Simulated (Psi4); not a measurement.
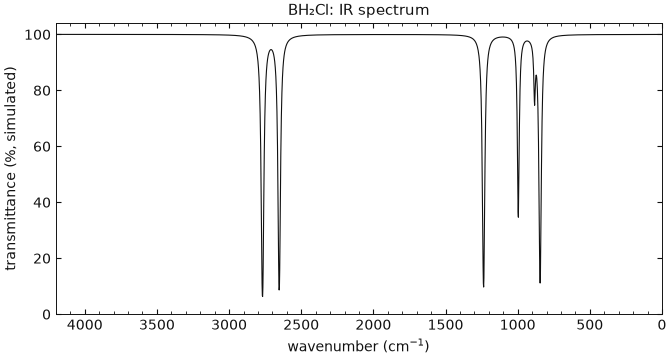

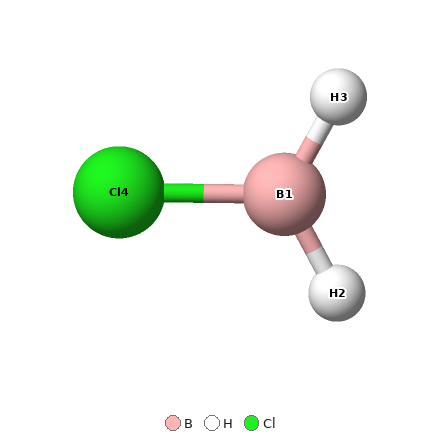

Infrared spectrum of BH₂Cl, SMILES [H]B([H])Cl. Unscaled harmonic wavenumbers and double-harmonic intensities, PBE0/6-31G(d) (dispersion D4), Psi4 1.11, at a geometry relaxed at this level, isolated molecule. Lorentzian lines of 12 cm⁻¹ full width. Close modes add up in the curve.

Which lines are the most intense?

Answer. 2768.3 cm⁻¹ (102.4 km/mol), 2652.5 cm⁻¹ (89.6 km/mol) and 1236.1 cm⁻¹ (85.6 km/mol).

List the modes.

Answer.
| cm⁻¹ | km/mol |
| --- | --- |
| 844.2 | 80.0 |
| 882.7 | 8.6 |
| 995.5 | 38.8 |
| 1236.1 | 85.6 |
| 2652.5 | 89.6 |
| 2768.3 | 102.4 |

Known limits of this run: double-zeta basis.

Run time: the Psi4 run behind this (4 atoms in its input) needed 27 s (wall time) on one thread of Intel Xeon 6975P-C (Granite Rapids). Launch command: `psi4 -n 1 job.inp job.out`. The host was shared with other jobs, which can slow a run.
